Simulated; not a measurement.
## Molecular dynamics, with input and output: CH$_{2}$F$_{2}$N$_{2}$ (part 2 of 2)

CH$_{2}$F$_{2}$N$_{2}$; RKS PBE0-D4/def2-SVP.

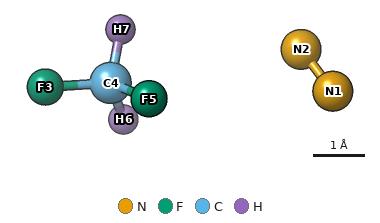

*The geometry at step 36 of the log (ball-and-stick view, seen at a tilt; atoms are numbered from 1 in the order of the input).*

Trajectory as extended XYZ, continued
```
7
Properties=species:S:1:pos:R:3:forces:R:3 step=9 time_fs=9.0 energy=-9466.26196 temperature=444.2
N    -0.3706   -0.7709   -3.1129    0.4119   1.4347   1.3958
N    -0.1491    0.0084   -2.3534   -0.4096  -1.4430  -1.3536
F     0.2339    0.2996    2.3953   -0.0477  -0.0150   1.3515
C     0.0729    0.2155    1.0944   -0.3725   0.5433  -1.2509
F     0.0947   -1.0639    0.7109    0.1740  -0.5072  -0.1211
H    -0.9018    0.6392    0.7778    0.0217   0.0417   0.2464
H     0.8891    0.7742    0.6157    0.2222  -0.0547  -0.2681
7
Properties=species:S:1:pos:R:3:forces:R:3 step=11 time_fs=11.0 energy=-9466.28817 temperature=484.1
N    -0.3834   -0.7769   -3.1041    0.1250   0.3768   0.3490
N    -0.1337    0.0059   -2.3715   -0.1228  -0.3852  -0.3047
F     0.2339    0.2900    2.4068    0.0143  -0.0048   0.9617
C     0.0650    0.2234    1.0963    0.0067   0.1715  -0.5704
F     0.0989   -1.0537    0.7030    0.0869  -0.4403  -0.1538
H    -0.9045    0.6432    0.8180   -0.4322   0.1854  -0.0093
H     0.8725    0.7819    0.6143    0.3221   0.0965  -0.2725
7
Properties=species:S:1:pos:R:3:forces:R:3 step=13 time_fs=13.0 energy=-9466.29717 temperature=498.2
N    -0.3959   -0.7819   -3.0944   -0.3341  -0.9599  -0.8664
N    -0.1187    0.0023   -2.3905    0.3364   0.9514   0.9121
F     0.2340    0.2803    2.4202    0.0720   0.0194   0.3861
C     0.0570    0.2320    1.0963    0.2696   0.0973  -0.0697
F     0.1032   -1.0443    0.6948   -0.0269  -0.2752  -0.1551
H    -0.9224    0.6537    0.8581   -0.3764   0.1228  -0.1498
H     0.8674    0.7926    0.6030    0.0594   0.0442  -0.0572
7
Properties=species:S:1:pos:R:3:forces:R:3 step=16 time_fs=16.0 energy=-9466.28269 temperature=476.5
N    -0.4166   -0.7944   -3.0844   -0.3861  -0.9674  -0.8197
N    -0.0942    0.0020   -2.4141    0.3886   0.9588   0.8665
F     0.2344    0.2660    2.4415    0.1129   0.0869  -0.4973
C     0.0464    0.2455    1.0961   -0.0397   0.1463   0.4720
F     0.1095   -1.0311    0.6820   -0.1804   0.0559  -0.1057
H    -0.9679    0.6745    0.9077    0.4178  -0.2391  -0.1816
H     0.8599    0.8107    0.5852   -0.3131  -0.0414   0.2657
7
Properties=species:S:1:pos:R:3:forces:R:3 step=18 time_fs=18.0 energy=-9466.26946 temperature=455.9
N    -0.4316   -0.8062   -3.0807    0.1807   0.3998   0.3161
N    -0.0766    0.0052   -2.4268   -0.1782  -0.4084  -0.2685
F     0.2349    0.2566    2.4547    0.1008   0.1491  -0.9375
C     0.0394    0.2551    1.0977   -0.1800  -0.2059   0.9152
F     0.1132   -1.0222    0.6732   -0.2438   0.2589  -0.0620
H    -0.9836    0.6793    0.9321    0.5089  -0.2856  -0.2201
H     0.8422    0.8214    0.5841   -0.1884   0.0921   0.2568
7
Properties=species:S:1:pos:R:3:forces:R:3 step=20 time_fs=20.0 energy=-9466.24943 temperature=425.7
N    -0.4462   -0.8169   -3.0761    0.7189   1.5184   1.1650
N    -0.0594    0.0073   -2.4402   -0.7166  -1.5269  -1.1163
F     0.2356    0.2475    2.4660    0.0583   0.2060  -1.2029
C     0.0319    0.2640    1.1022    0.0555  -0.7762   1.3001
F     0.1165   -1.0129    0.6642   -0.2629   0.4120  -0.0191
H    -0.9812    0.6738    0.9481    0.0457  -0.1095  -0.2626
H     0.8178    0.8358    0.5925    0.1011   0.2761   0.1357
7
Properties=species:S:1:pos:R:3:forces:R:3 step=22 time_fs=22.0 energy=-9466.24517 temperature=419.9
N    -0.4589   -0.8237   -3.0684    0.7837   1.5522   1.1395
N    -0.0441    0.0054   -2.4565   -0.7817  -1.5605  -1.0896
F     0.2365    0.2389    2.4749   -0.0098   0.2328  -1.2926
C     0.0247    0.2704    1.1109    0.5017  -1.0882   1.3507
F     0.1193   -1.0027    0.6552   -0.2296   0.5027   0.0269
H    -0.9773    0.6641    0.9542   -0.4748   0.0861  -0.2393
H     0.7967    0.8603    0.6064    0.2105   0.2749   0.1044
7
Properties=species:S:1:pos:R:3:forces:R:3 step=24 time_fs=24.0 energy=-9466.27211 temperature=460.3
N    -0.4695   -0.8264   -3.0578    0.2550   0.4655   0.3226
N    -0.0309   -0.0006   -2.4757   -0.2533  -0.4733  -0.2719
F     0.2373    0.2307    2.4812   -0.0842   0.2105  -1.2053
C     0.0189    0.2735    1.1237    0.5220  -0.7918   0.9426
F     0.1216   -0.9915    0.6462   -0.1445   0.5208   0.0778
H    -0.9898    0.6571    0.9515   -0.3376   0.0426  -0.0756
H     0.7829    0.8947    0.6247    0.0426   0.0256   0.2097
7
Properties=species:S:1:pos:R:3:forces:R:3 step=27 time_fs=27.0 energy=-9466.27459 temperature=465.9
N    -0.4849   -0.8293   -3.0411   -0.7862  -1.3740  -0.9040
N    -0.0116   -0.0107   -2.5049    0.7876   1.3670   0.9552
F     0.2382    0.2192    2.4862   -0.1548   0.0858  -0.7165
C     0.0128    0.2740    1.1480   -0.1798   0.0067   0.0274
F     0.1245   -0.9728    0.6331    0.0322   0.4095   0.1355
H    -1.0241    0.6469    0.9452    0.4431  -0.1886   0.2719
H     0.7631    0.9447    0.6678   -0.1422  -0.3064   0.2303
7
Properties=species:S:1:pos:R:3:forces:R:3 step=29 time_fs=29.0 energy=-9466.28015 temperature=474.2
N    -0.4974   -0.8351   -3.0325   -0.6426  -1.0679  -0.6667
N     0.0035   -0.0136   -2.5217    0.6439   1.0614   0.7182
F     0.2384    0.2117    2.4876   -0.1557  -0.0404  -0.1760
C     0.0084    0.2739    1.1648   -0.4012   0.1500  -0.3795
F     0.1266   -0.9592    0.6247    0.1438   0.2590   0.1366
H    -1.0310    0.6326    0.9519    0.3983  -0.1252   0.3553
H     0.7443    0.9654    0.7074    0.0135  -0.2368   0.0121
7
Properties=species:S:1:pos:R:3:forces:R:3 step=31 time_fs=31.0 energy=-9466.27962 temperature=473.0
N    -0.5116   -0.8437   -3.0256    0.2118   0.3174   0.1858
N     0.0202   -0.0138   -2.5367   -0.2106  -0.3236  -0.1343
F     0.2383    0.2042    2.4887   -0.1140  -0.1834   0.4358
C     0.0028    0.2743    1.1804   -0.1846   0.0279  -0.5962
F     0.1289   -0.9451    0.6165    0.2248   0.0815   0.1082
H    -1.0239    0.6140    0.9719   -0.1626   0.1076   0.2690
H     0.7261    0.9774    0.7473    0.2351  -0.0275  -0.2682
7
Properties=species:S:1:pos:R:3:forces:R:3 step=33 time_fs=33.0 energy=-9466.25068 temperature=430.4
N    -0.5251   -0.8515   -3.0182    1.0107   1.4936   0.8327
N     0.0364   -0.0148   -2.5519   -1.0095  -1.4995  -0.7814
F     0.2380    0.1963    2.4906   -0.0296  -0.3211   0.9638
C    -0.0034    0.2748    1.1941    0.1610   0.0605  -0.8113
F     0.1316   -0.9308    0.6086    0.2545  -0.0770   0.0741
H    -1.0229    0.5993    1.0019   -0.6178   0.2914   0.1254
H     0.7163    0.9880    0.7773    0.2306   0.0520  -0.4032
7
Properties=species:S:1:pos:R:3:forces:R:3 step=36 time_fs=36.0 energy=-9466.25687 temperature=439.6
N    -0.5403   -0.8555   -3.0030    0.8472   1.1713   0.5991
N     0.0555   -0.0239   -2.5787   -0.8457  -1.1767  -0.5481
F     0.2375    0.1831    2.4973    0.1337  -0.4431   1.2718
C    -0.0120    0.2764    1.2094   -0.1812   0.6842  -1.1425
F     0.1367   -0.9097    0.5970    0.1879  -0.2121   0.0548
H    -1.0594    0.5966    1.0555    0.0393   0.1142   0.0227
H     0.7141    1.0055    0.7950   -0.1813  -0.1378  -0.2578
7
Properties=species:S:1:pos:R:3:forces:R:3 step=38 time_fs=38.0 energy=-9466.26450 temperature=452.0
N    -0.5474   -0.8540   -2.9907   -0.1539  -0.2167  -0.1018
N     0.0653   -0.0343   -2.5986    0.1556   0.2116   0.1532
F     0.2374    0.1733    2.5049    0.2121  -0.4252   1.0769
C    -0.0181    0.2799    1.2153   -0.5395   0.8706  -0.9912
F     0.1406   -0.8962    0.5894    0.0871  -0.2368   0.0574
H    -1.0870    0.6016    1.0926    0.5588  -0.0599  -0.0722
H     0.7067    1.0121    0.7933   -0.3202  -0.1437  -0.1223
7
Properties=species:S:1:pos:R:3:forces:R:3 step=40 time_fs=40.0 energy=-9466.26623 temperature=455.7
N    -0.5550   -0.8531   -2.9786   -1.0401  -1.3452  -0.5973
N     0.0754   -0.0441   -2.6182    1.0419   1.3402   0.6493
F     0.2378    0.1625    2.5147    0.2412  -0.3247   0.6435
C    -0.0260    0.2860    1.2180   -0.4720   0.5687  -0.4915
F     0.1447   -0.8831    0.5818   -0.0324  -0.2231   0.0626
H    -1.0948    0.6048    1.1269    0.4596  -0.0779  -0.2094
H     0.6877    1.0137    0.7868   -0.1982   0.0620  -0.0573
7
Properties=species:S:1:pos:R:3:forces:R:3 step=42 time_fs=42.0 energy=-9466.27324 temperature=466.6
N    -0.5652   -0.8556   -2.9680   -0.8954  -1.1132  -0.4568
N     0.0883   -0.0504   -2.6360    0.8971   1.1085   0.5093
F     0.2387    0.1511    2.5258    0.2162  -0.1668   0.0937
C    -0.0352    0.2940    1.2192    0.0710  -0.0118   0.1037
F     0.1487   -0.8704    0.5745   -0.1460  -0.1656   0.0783
H    -1.0865    0.6053    1.1532   -0.1766   0.0370  -0.3134
H     0.6614    1.0178    0.7780    0.0339   0.3119  -0.0149
7
Properties=species:S:1:pos:R:3:forces:R:3 step=44 time_fs=44.0 energy=-9466.26810 temperature=459.5
N    -0.5777   -0.8610   -2.9586    0.1948   0.2212   0.0865
N     0.1035   -0.0539   -2.6526   -0.1932  -0.2257  -0.0338
F     0.2400    0.1394    2.5371    0.1382   0.0100  -0.4656
C    -0.0443    0.3019    1.2207    0.5931  -0.3770   0.4918
F     0.1524   -0.8581    0.5672   -0.2253  -0.0584   0.1159
H    -1.0844    0.6071    1.1679   -0.6271   0.0903  -0.3114
H     0.6360    1.0333    0.7689    0.1195   0.3396   0.1166
7
Properties=species:S:1:pos:R:3:forces:R:3 step=47 time_fs=47.0 energy=-9466.24411 temperature=423.8
N    -0.5946   -0.8670   -2.9437    1.4533   1.6194   0.5384
N     0.1243   -0.0613   -2.6780   -1.4518  -1.6233  -0.4858
F     0.2423    0.1219    2.5519   -0.0387   0.2336  -1.1323
C    -0.0546    0.3118    1.2259    0.2030  -0.1695   0.5926
F     0.1571   -0.8397    0.5569   -0.2380   0.1570   0.1960
H    -1.1189    0.6136    1.1692    0.1068  -0.1864  -0.1195
H     0.6045    1.0773    0.7664   -0.0346  -0.0308   0.4107
7
Properties=species:S:1:pos:R:3:forces:R:3 step=49 time_fs=49.0 energy=-9466.23937 temperature=417.5
N    -0.6014   -0.8659   -2.9321    1.0865   1.1654   0.3511
N     0.1338   -0.0713   -2.6964   -1.0849  -1.1689  -0.2984
F     0.2439    0.1108    2.5592   -0.1593   0.3258  -1.3623
C    -0.0604    0.3176    1.2317   -0.1840  -0.1046   0.5946
F     0.1596   -0.8271    0.5504   -0.1856   0.2894   0.2294
H    -1.1426    0.6109    1.1632    0.5686  -0.3110   0.0397
H     0.5831    1.1077    0.7825   -0.0412  -0.1961   0.4460
7
Properties=species:S:1:pos:R:3:forces:R:3 step=51 time_fs=51.0 energy=-9466.25303 temperature=438.4
N    -0.6054   -0.8619   -2.9196   -0.1254  -0.1393  -0.0300
N     0.1404   -0.0843   -2.7156    0.1271   0.1361   0.0830
F     0.2451    0.1003    2.5637   -0.2585   0.3571  -1.3805
C    -0.0666    0.3229    1.2395   -0.1235  -0.3664   0.6631
F     0.1618   -0.8139    0.5444   -0.1010   0.3775   0.2242
H    -1.1462    0.5969    1.1586    0.3734  -0.2266   0.1520
H     0.5605    1.1312    0.8153    0.1079  -0.1383   0.2881
7
Properties=species:S:1:pos:R:3:forces:R:3 step=53 time_fs=53.0 energy=-9466.25140 temperature=437.5
N    -0.6097   -0.8581   -2.9071   -1.2330  -1.2477  -0.2747
N     0.1474   -0.0970   -2.7346    1.2349   1.2446   0.3279
F     0.2458    0.0906    2.5654   -0.3191   0.3141  -1.1922
C    -0.0732    0.3271    1.2494    0.3432  -0.7255   0.7153
F     0.1637   -0.7999    0.5389    0.0033   0.4081   0.1843
H    -1.1367    0.5746    1.1596   -0.2917  -0.0048   0.1928
H     0.5421    1.1496    0.8589    0.2624   0.0111   0.0466
7
Properties=species:S:1:pos:R:3:forces:R:3 step=56 time_fs=56.0 energy=-9466.26712 temperature=462.5
N    -0.6222   -0.8585   -2.8896   -0.5712  -0.5506  -0.0832
N     0.1639   -0.1101   -2.7616    0.5735   0.5481   0.1360
F     0.2457    0.0770    2.5637   -0.2876   0.1035  -0.5882
C    -0.0808    0.3290    1.2684    0.4562  -0.5515   0.4067
F     0.1668   -0.7774    0.5312    0.1530   0.3547   0.1041
H    -1.1465    0.5424    1.1750   -0.4396   0.1660   0.2068
H     0.5320    1.1776    0.9258    0.1156  -0.0702  -0.1823
7
Properties=species:S:1:pos:R:3:forces:R:3 step=58 time_fs=58.0 energy=-9466.26709 temperature=463.3
N    -0.6329   -0.8611   -2.8783    0.8425   0.7687   0.1151
N     0.1773   -0.1165   -2.7791   -0.8399  -0.7706  -0.0627
F     0.2448    0.0682    2.5609   -0.1725  -0.0999  -0.0384
C    -0.0841    0.3280    1.2829   -0.1576  -0.0428  -0.0268
F     0.1692   -0.7614    0.5264    0.2080   0.2712   0.0556
H    -1.1739    0.5281    1.1950    0.2451   0.1199   0.2043
H     0.5320    1.1937    0.9628   -0.1255  -0.2464  -0.2472
7
Properties=species:S:1:pos:R:3:forces:R:3 step=60 time_fs=60.0 energy=-9466.24461 temperature=431.2
N    -0.6414   -0.8617   -2.8667    1.6639   1.4724   0.1540
N     0.1885   -0.1249   -2.7967   -1.6611  -1.4739  -0.1018
F     0.2437    0.0593    2.5580   -0.0041  -0.3012   0.5471
C    -0.0878    0.3267    1.2973   -0.5815   0.3014  -0.4318
F     0.1719   -0.7449    0.5216    0.2076   0.1575   0.0041
H    -1.1928    0.5184    1.2227    0.6134   0.0941   0.1339
H     0.5275    1.2008    0.9905   -0.2382  -0.2504  -0.3053
```

The run was set up as follows.

Input file
```yaml
crystal:
  periodic: [false, false, false]
  atoms:
    - {symbol: N, position_ang: [-0.304644, -0.715279, -3.124269]}
    - {symbol: N, position_ang: [-0.226423, -0.009197, -2.298558]}
    - {symbol: F, position_ang: [0.231627, 0.342847, 2.373510]}
    - {symbol: C, position_ang: [0.101078, 0.200650, 1.035801]}
    - {symbol: F, position_ang: [0.080656, -1.119858, 0.744185]}
    - {symbol: H, position_ang: [-0.847675, 0.644765, 0.723690]}
    - {symbol: H, position_ang: [0.965380, 0.656072, 0.545541]}
basis:
  gaussian: {orbitals: def2-SVP}
hamiltonian: {xc: pbe0, dispersion: d4}
md: {n_steps: 60, timestep: 1.0, temperature: 500, ensemble: nvt_nose_hoover, seed: 197, initial_velocities: maxwell_boltzmann}
```

Launch command:
```bash
dft run in.yaml --threads 4 --pin off --events-out ev --progress --plain --max-ram 9574MiB
```

Results in brief

| quantity | value |
| --- | --- |
| outcome | finished |
| mean temperature over the second half | 446 K |
| trajectory | 60 steps, 60 fs |
| ensemble | nvt_nose_hoover |
| temperature in the input | 500 K |
| time step | 1.0 fs |
| potential energy (last step) | −9466.2446 eV |
| mean-field energy (last step) | −9466.1930 eV |
| dispersion energy (last step) | −0.0516 eV |
| SCF solution under orbital rotations (last step) | stable |
| largest force (length of the vector) (last step) | 2.227 eV/Å |
| dipole moment (last step) | 1.71 D |
| hardware | 4 threads of Intel Xeon, 31 GiB of memory available, shared host |
| wall time | 28 s (CPU time 94 s) |
| peak memory | 0.44 GiB |

Remarks

So short a trajectory is not equilibrated.
